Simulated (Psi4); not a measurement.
# Field calculation of SiHF₃

The run: field calculation of SiHF₃, SMILES F[SiH](F)F. Method and program: CISD/6-31G**, RHF, in an applied electric field (Psi4 1.11).

The geometry comes from this level: PBE0-D4/def2-TZVP.

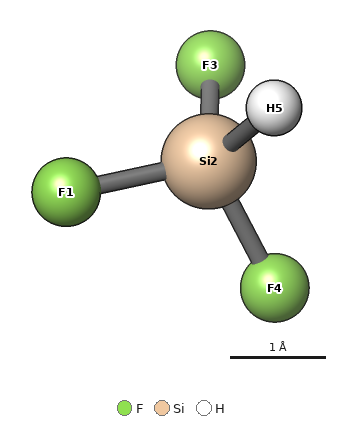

Figure 1. The input geometry (ball-and-stick view, seen at a tilt; atoms are numbered from 1 in the order of the input).

The input (input.dat):
```
memory 1600 mb

molecule {
  0 1
  F     -0.447100    -0.082200     1.491300
  Si     0.040700     0.001700    -0.001800
  F     -0.597100     1.281400    -0.657200
  F     -0.495900    -1.263300    -0.767200
  H      1.499400     0.062400    -0.065100
  units angstrom
  symmetry c1
  no_reorient
  no_com
}

set basis 6-31G**
set scf_type df
set freeze_core true
set perturb_h true
set perturb_with dipole
set perturb_dipole [0.005, -0.0, -0.0]

e_tot, wfn = energy("cisd", return_wfn=True)
```

Machine: 1 thread of AMD EPYC (Zen 3), 24 GiB of memory available, shared host.

Launch command:
```bash
psi4 -n 1 input.dat output.dat
```

Log:
```
Psi4 1.11 release

   => Loading Basis Set <=

    Name: 6-31G**
    Role: ORBITAL
    Keyword: BASIS

         ---------------------------------------------------------
                                   SCF
                              RHF Reference
                        1 Threads,   1525 MiB Core
         ---------------------------------------------------------

  ==> Geometry <==

    Molecular point group: c1
    Full point group: C1

    Geometry (in Angstrom), charge = 0, multiplicity = 1:

       Center              X                  Y                   Z               Mass
    ------------   -----------------  -----------------  -----------------  -----------------
         F           -0.447100000000    -0.082200000000     1.491300000000    18.998403162730
         SI           0.040700000000     0.001700000000    -0.001800000000    27.976926534650
         F           -0.597100000000     1.281400000000    -0.657200000000    18.998403162730
         F           -0.495900000000    -1.263300000000    -0.767200000000    18.998403162730
         H            1.499400000000     0.062400000000    -0.065100000000     1.007825032230

  Running in c1 symmetry.

  Rotational constants: A =      0.21307  B =      0.21305  C =      0.13655 [cm^-1]
  Rotational constants: A =   6387.54285  B =   6387.21643  C =   4093.74178 [MHz]
  Nuclear repulsion =  188.296434984899122

  Charge       = 0
  Multiplicity = 1
  Electrons    = 42
  Nalpha       = 21
  Nbeta        = 21

  ==> Algorithm <==

  SCF Algorithm Type is DF.
  DIIS enabled.
  MOM disabled.
  Fractional occupation disabled.
  Guess Type is SAD.
  Energy threshold   = 1.00e-08
  Density threshold  = 1.00e-08
  Integral threshold = 1.00e-12

  ==> Primary Basis <==

  Basis Set: 6-31G**
    Blend: 6-31G**
    Number of shells: 29
    Number of basis functions: 69
    Number of Cartesian functions: 69
    Spherical Harmonics?: false
    Max angular momentum: 2

   => Loading Basis Set <=

    Name: (6-31G** AUX)
    Role: JKFIT
    Keyword: DF_BASIS_SCF

  ==> Integral Setup <==

  DFHelper Memory: AOs need 0.016 GiB; user supplied 1.118 GiB.
  SCF_SUBTYPE=INCORE selected. In-core MEM_DF algorithm will be used.
  Using in-core AOs.

  ==> MemDFJK: Density-Fitted J/K Matrices <==

    J tasked:                   Yes
    K tasked:                   Yes
    wK tasked:                   No
    Memory [MiB]:              1144
    Algorithm:                 Core
    Schwarz Cutoff:           1E-12
    Mask sparsity (%):       0.3361
    Fitting Condition:        1E-10

   => Auxiliary Basis Set <=

  Basis Set: (6-31G** AUX)
    Blend: CC-PVDZ-JKFIT
    Number of shells: 117
    Number of basis functions: 398
    Number of Cartesian functions: 398
    Spherical Harmonics?: false
    Max angular momentum: 3

  Perturbing V by 0.005000 mu(x).
  Minimum eigenvalue in the overlap matrix is 5.4882398015E-03.
  Reciprocal condition number of the overlap matrix is 9.9577321709E-04.
    Using symmetric orthogonalization.

  ==> Pre-Iterations <==

  SCF Guess: Superposition of Atomic Densities via on-the-fly atomic UHF (no occupation information).

   -------------------------
    Irrep   Nso     Nmo
   -------------------------
     A         69      69
   -------------------------
    Total      69      69
   -------------------------

  ==> Iterations <==

                           Total Energy        Delta E     RMS |[F,P]|

   @DF-RHF iter SAD:  -587.00728609495616   -5.87007e+02   0.00000e+00
   @DF-RHF iter   1:  -587.94279988185804   -9.35514e-01   6.60274e-03 DIIS/ADIIS
   @DF-RHF iter   2:  -587.99392385483350   -5.11240e-02   4.02496e-03 DIIS/ADIIS
   @DF-RHF iter   3:  -588.01633810951898   -2.24143e-02   2.62792e-04 DIIS/ADIIS
   @DF-RHF iter   4:  -588.01655360715495   -2.15498e-04   4.17945e-05 DIIS
   @DF-RHF iter   5:  -588.01656055464400   -6.94749e-06   1.16866e-05 DIIS
   @DF-RHF iter   6:  -588.01656127822559   -7.23582e-07   2.04377e-06 DIIS
   @DF-RHF iter   7:  -588.01656130100127   -2.27757e-08   3.06632e-07 DIIS
   @DF-RHF iter   8:  -588.01656130132346   -3.22188e-10   1.39030e-07 DIIS
   @DF-RHF iter   9:  -588.01656130136416   -4.06999e-11   2.16952e-08 DIIS
   @DF-RHF iter  10:  -588.01656130136678   -2.61480e-12   3.29653e-09 DIIS
  Energy and wave function converged.

  ==> Post-Iterations <==

    Orbital Energies [Eh]
    ---------------------

    Doubly Occupied:

       1A    -68.903662     2A    -26.321577     3A    -26.321332
       4A    -26.320764     5A     -6.246514     6A     -4.355159
       7A     -4.355154     8A     -4.353047     9A     -1.635963
      10A     -1.607507    11A     -1.606991    12A     -0.826721
      13A     -0.743094    14A     -0.742807    15A     -0.728447
      16A     -0.690763    17A     -0.690677    18A     -0.665391
      19A     -0.665019    20A     -0.648560    21A     -0.565778

    Virtual:

      22A      0.176018    23A      0.176211    24A      0.201558
      25A      0.254772    26A      0.322577    27A      0.488259
      28A      0.488405    29A      0.498573    30A      0.811458
      31A      0.811505    32A      0.850600    33A      1.155825
      34A      1.156235    35A      1.331470    36A      1.460785
      37A      1.461118    38A      1.525301    39A      1.527758
      40A      1.528241    41A      1.578240    42A      1.668324
      43A      1.668444    44A      1.709393    45A      1.787713
      46A      1.788207    47A      1.991266    48A      2.057330
      49A      2.087506    50A      2.087844    51A      2.101666
      52A      2.104244    53A      2.104388    54A      2.117740
      55A      2.123575    56A      2.123788    57A      2.432798
      58A      2.433024    59A      2.480886    60A      2.622993
      61A      2.623062    62A      2.941120    63A      3.129977
      64A      3.359522    65A      3.381675    66A      3.382122
      67A      4.396620    68A      4.397247    69A      4.804716

    Final Occupation by Irrep:
              A
    DOCC [    21 ]
    NA   [    21 ]
    NB   [    21 ]

  @DF-RHF Final Energy:  -588.01656130136678

   => Energetics <=

    Nuclear Repulsion Energy =            188.2964349848991219
    One-Electron Energy =               -1194.6361362390618979
    Two-Electron Energy =                 418.3231399527959411
    Total Energy =                       -588.0165613013667780

Computation Completed

Properties will be evaluated at   0.000000,   0.000000,   0.000000 [a0]

Properties computed using the SCF density matrix

 Multipole Moments:

 ------------------------------------------------------------------------------------
     Multipole            Electronic (a.u.)      Nuclear  (a.u.)        Total (a.u.)
 ------------------------------------------------------------------------------------

 L = 1.  Multiply by 2.5417464519 to convert [e a0] to [Debye]
 Dipole X            :         22.8004760          -22.2830836            0.5173924
 Dipole Y            :          0.9520187           -0.9272886            0.0247300
 Dipole Z            :         -0.9931598            0.9671618           -0.0259980
 Magnitude           :                                                    0.5186351

 ------------------------------------------------------------------------------------

	total time  =          1 seconds =       0.02 minutes
 MINTS: Wrapper to libmints.

   Calculation information:
      Number of threads:                 1
      Number of atoms:                   5
      Number of AO shells:              29
      Number of SO shells:              29
      Number of primitives:             77
      Number of atomic orbitals:        69
      Number of basis functions:        69

      Number of irreps:                  1
      Integral cutoff                 1.00e-12
      Number of functions per irrep: [  69 ]

 OEINTS: Overlap, kinetic, potential, dipole, and quadrupole integrals
         stored in file 35.

      Computing two-electron integrals...done
      Computed 2771866 non-zero two-electron integrals.
        Stored in file 33.

        ==> Transform all two-electron integrals <==

	Presorting SO-basis two-electron integrals.
	Sorting File: SO Ints (nn|nn) nbuckets = 1
	Constructing frozen core operators
	Starting first half-transformation.
	Sorting half-transformed integrals.
	First half integral transformation complete.
	Starting second half-transformation.
	Two-electron integral transformation complete.

	total time  =          1 seconds =       0.02 minutes

        **********************************************************
        *                                                        *
        *                   CCSD Integral Sort                   *
        *                                                        *
        **********************************************************

        CC integral sort will use                     63.31 mb

        Number of (ab|cd) temporary files:                2
        Number of (ab|ci) temporary files:                3
        Starting temporary file number:                 270

        Initial sort........done.

        Sort (IJ|KL)........done.
        Sort (IJ|KA) 1/2....done.
        Sort (IJ|KA) 2/2....done.
        Sort (IA|JB)........done.
        Sort (IJ|AB)........done.
        Sort (IA|BC) 1/3....done.
        Sort (IA|BC) 2/3....done.
        Sort (IA|BC) 3/3....done.
        Sort (AB|CD) 1/2....done.
        Sort (AB|CD) 2/2....done.

	total time  =          1 seconds =       0.02 minutes

        *******************************************************
        *                                                     *
        *                        CISD                         *
        *      Singles Doubles Configuration Interaction      *
        *                                                     *
        *                                                     *
        *******************************************************

  ==> Input parameters <==

        Freeze core orbitals?                 yes
        Use frozen natural orbitals?           no
        r_convergence:                  1.000e-07
        e_convergence:                  1.000e-06
        Number of DIIS vectors:                 8
        Number of frozen core orbitals:         8
        Number of active occupied orbitals:    13
        Number of active virtual orbitals:     48
        Number of frozen virtual orbitals:      0

  ==> Memory <==

        available memory =                           1525.88 mb
        minimum memory requirements for QCISD =         8.97 mb
        (T) algorithm:                                  6.83 mb (low-memory)
        memory requirements for QCISD(T) =              6.83 mb

  ==> Define tiling <==

        v(ab,cd) diagrams will be evaluated in   1 blocks.
        v(ab,ci) diagrams will be evaluated in   1 blocks over ov2.
        v(ab,ci) diagrams will be evaluated in   1 blocks over ov.

  Allocate cpu memory (    19.94 mb).....done.
  Initialize cpu memory..................done.

  Begin CISD iterations

   Iter  DIIS          Energy       d(Energy)          |d(T)|     time
      0   0 1   -0.6021415878   -0.6021415878    0.3220679148        0
      1   1 1   -0.5245120724    0.0776295154    0.0617689363        0
      2   2 1   -0.5430541403   -0.0185420679    0.0160840710        0
      3   3 1   -0.5438691071   -0.0008149668    0.0028267919        0
      4   4 1   -0.5439213030   -0.0000521959    0.0007914414        0
      5   5 1   -0.5439254271   -0.0000041241    0.0001018063        0
      6   6 1   -0.5439254730   -0.0000000459    0.0000248812        1
      7   7 1   -0.5439254761   -0.0000000031    0.0000052969        0
      8   8 1   -0.5439254762   -0.0000000001    0.0000013352        0
      9   8 2   -0.5439254762   -0.0000000000    0.0000002739        0
     10   8 3   -0.5439254762   -0.0000000000    0.0000000558        0

  CISD iterations converged!

  CISD variational energy:      -0.543925476249
  CISD transition energy:       -0.543925475389

        OS SCS-MP2 correlation energy:          -0.524513356492
        SS SCS-MP2 correlation energy:          -0.055015708016
        SCS-MP2 correlation energy:             -0.579529064508
      * SCS-MP2 total energy:                 -588.596090365875

        OS MP2 correlation energy:              -0.437094463743
        SS MP2 correlation energy:              -0.165047124049
        MP2 correlation energy:                 -0.602141587793
      * MP2 total energy:                     -588.618702889160

        OS CISD correlation energy:             -0.411939447674
        SS CISD correlation energy:             -0.131986027716
        CISD correlation energy:                -0.543925476249
      * CISD total energy:                    -588.560486777615

  Total time for CISD iterations:       0.89 s (user)
                                        0.28 s (system)
                                           1 s (total)

  Time per iteration:                   0.09 s (user)
                                        0.03 s (system)
                                        0.10 s (total)

	total time  =          1 seconds =       0.02 minutes

    Psi4 run time: 0:00:04.13
```

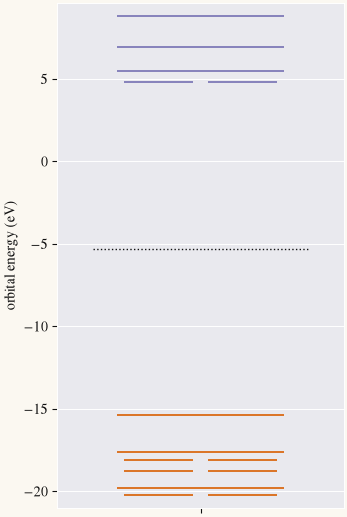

Figure 2. Orbital energies near the frontier (SCF reference); the dotted line parts filled from empty levels, and levels within 0.02 eV of each other stand side by side. Highest filled −15.40 eV, lowest empty 4.79 eV, 20.19 eV apart.

Results in brief:

| quantity | value |
| --- | --- |
| outcome | converged |
| total energy | −588.560487 hartree |
| SCF energy | −588.016561 hartree |
| MP2 energy | −588.618703 hartree |
| correlation energy | −0.543925 hartree |
| basis functions | 69 |
| HOMO of the SCF reference | −15.40 eV |
| LUMO of the SCF reference | 4.79 eV |
| wall time | 5.4 s |
| peak memory | 0.34 GiB |
